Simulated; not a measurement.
## Electronic structure of CH6GaNO in real space

Input file:

```
crystal:
  periodic: [false, false, false]
  atoms:
    - {symbol: Ga, position_ang: [-0.086518, 0.314980, 1.126181]}
    - {symbol: N, position_ang: [1.344469, -0.511443, 0.027207]}
    - {symbol: O, position_ang: [-1.548612, -0.511208, 0.467559]}
    - {symbol: C, position_ang: [-1.121333, 0.236500, -0.706970]}
    - {symbol: H, position_ang: [0.397101, -0.042013, -0.689534]}
    - {symbol: H, position_ang: [0.184326, 1.297997, 2.280181]}
    - {symbol: H, position_ang: [1.519106, -1.506938, 0.084079]}
    - {symbol: H, position_ang: [2.214259, -0.013432, -0.104591]}
    - {symbol: H, position_ang: [-1.731994, 1.128428, -0.878768]}
    - {symbol: H, position_ang: [-1.170805, -0.392871, -1.605343]}
basis:
  gaussian: {orbitals: def2-TZVPP}
hamiltonian: {xc: pbe0, dispersion: d4}
output: {orbitals: {seedname: orbitals}}
```

Command:

```sh
dft run in.yaml --threads 4 --pin off --events-out ev --progress --plain --max-ram 9574MiB
```

A transition-state structure; geometry: PBE0-D4/def2-TZVP.

Computed with RKS PBE0-D4/def2-TZVPP.

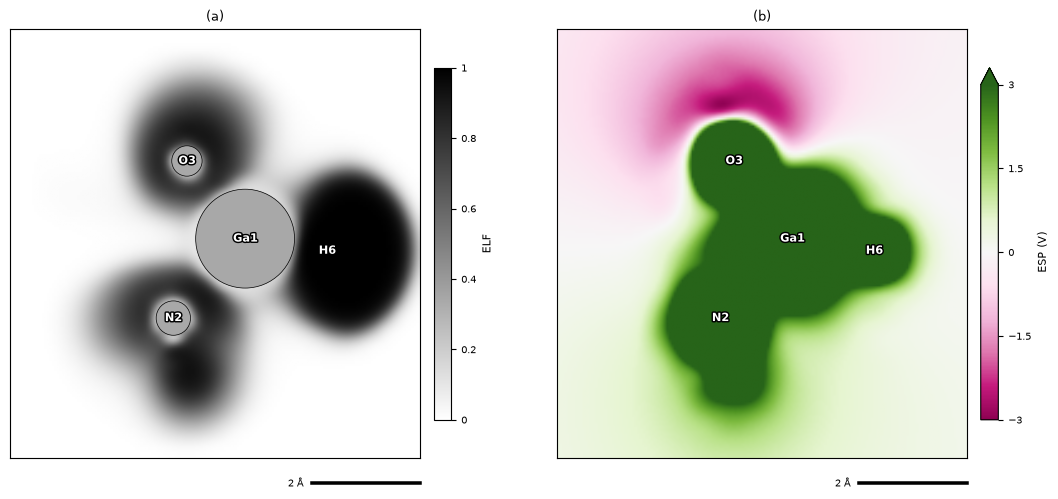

Figure 1. (a) ELF; (b) molecular electrostatic potential on the plane of atoms N2, Ga1 and H6. Grey discs cover the atomic cores in the ELF map.

> What does the map show?

- Atoms in the plane: Ga, N, O and H.
- Ga–O (1.80 Å): the ELF peaks at about 0.80 in the valence shell of O, 0.6 Å from its nucleus, and is about 0.25 at the midpoint.
- Ga–N (1.98 Å): the ELF peaks at about 0.90 in the valence shell of N, 0.6 Å from its nucleus, and is about 0.35 at the midpoint.
- Ga–H (1.54 Å): the ELF climbs to about 1 towards the hydrogen.
- The ELF also peaks beside O3, away from the bonds: lone-pair regions.
- In this plane, outside the dense part of the molecule, the potential is most negative (−2.9 V) near O3.

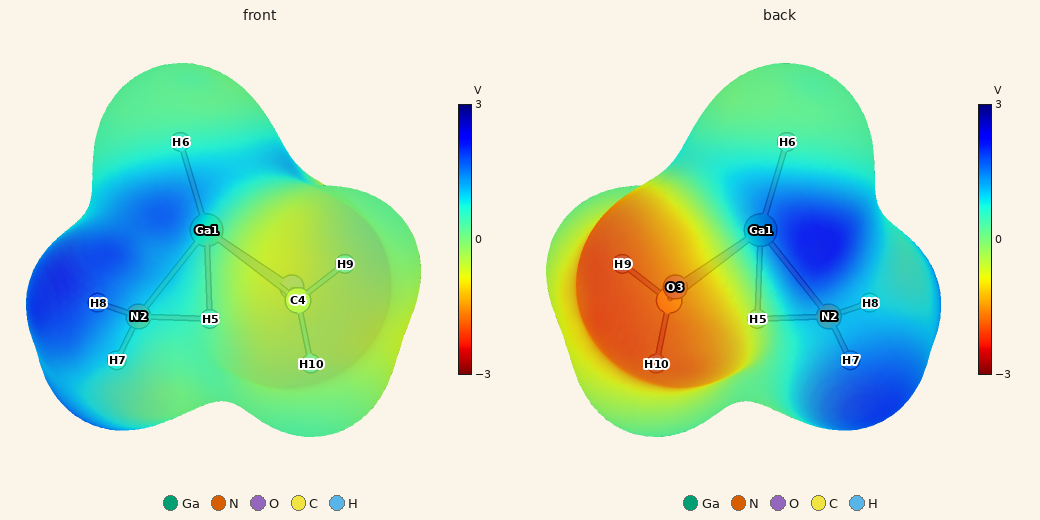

Figure 2. The electrostatic potential painted on the density surface at 0.002 e/bohr³, seen from the front and from behind; red is negative and blue positive.

> Where is the surface potential most negative and most positive?

The most negative region (about −2.2 V, or −51 kcal/mol for a unit charge) lies over O3, the most positive (about +2.2 V, or +51 kcal/mol for a unit charge) over Ga1 and H8. O3 is a likely acceptor of a hydrogen bond.

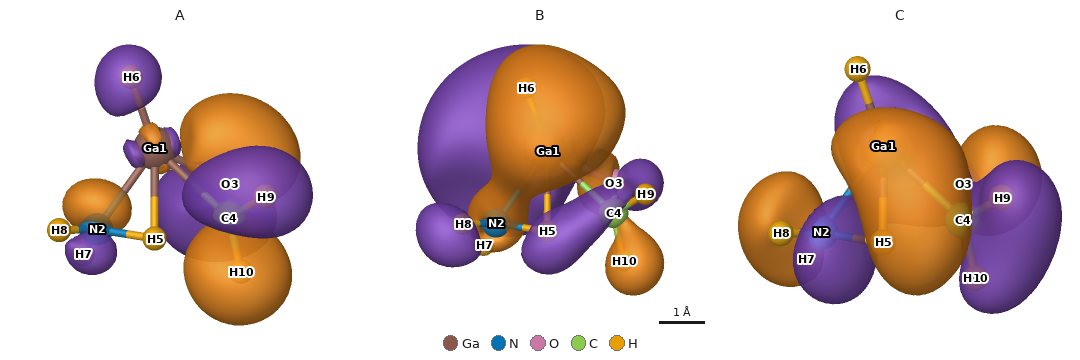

Figure 3. Three frontier orbitals at ±0.06 Å⁻³ᐟ² (orange and purple are the two phases), in no order.

> Order the three orbitals by energy and name them.

A is the HOMO−1 (−7.05 eV). By Hirshfeld shares it lies mainly on O3 (about 65 %), C4 (about 15 %), Ga1 (about 5 %) and H10 (about 5 %). C is the HOMO (−5.65 eV). By Hirshfeld shares it lies mainly on C4 (about 30 %), O3 (about 20 %), N2 (about 15 %), Ga1 (about 15 %) and H5 (about 5 %). B is the LUMO (−0.43 eV). Its weight (Hirshfeld) is mainly on Ga1 (about 65 %) and H6 (about 10 %).

> What is the HOMO–LUMO gap?

5.22 eV between the orbital energies.

Time and hardware: the PBE0-D4/def2-TZVPP run behind this (10 atoms in its input) needed 3.9 s on 4 threads of Arm Neoverse V1. The host was shared, so the time is rough. The program was a development build.
